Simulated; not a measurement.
# H on the O site in SiO₂: how the atoms around it move

H on the O site in SiO₂, a crystal with space group P4₂/mnm: charge state +1, in a supercell of 96 atoms. The atoms were relaxed with PBEsol.

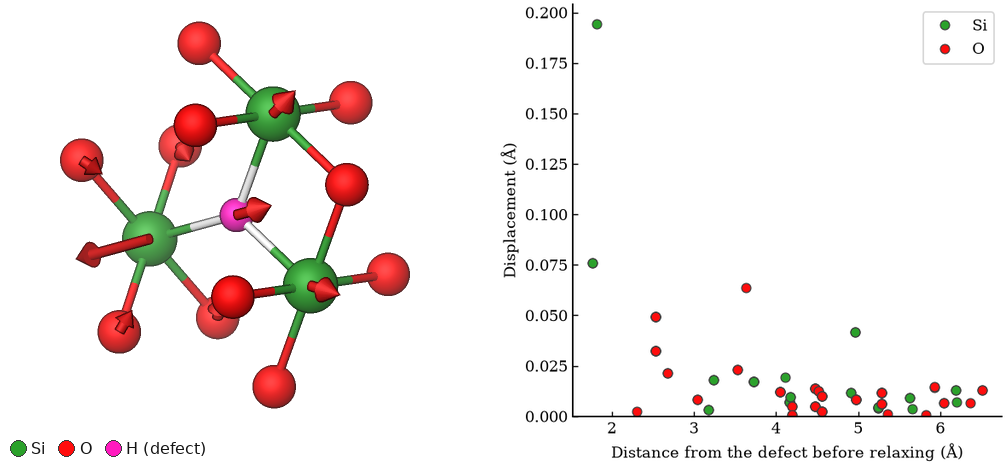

Left: the surroundings of the defect before relaxing, with arrows 8 times as long as the displacements. Right: how far each other atom moves.

The nearest neighbours of the H atom are three Si. Their distance from it grows from 1.78 to 1.88 Å on average. One O from farther out comes as near as that, 2.21 Å away. The largest displacement of another atom is 0.19 Å; beyond 5.0 Å, half the shortest distance between a defect and its periodic image, no atom moves by more than 0.02 Å.

The run (relaxation of atoms, PBEsol, Si32HO63, 96 atoms, charge +1, k-mesh 1×1×1, cutoff 420 eV) took 49 s on 4 threads of Arm Neoverse V1, shared host.
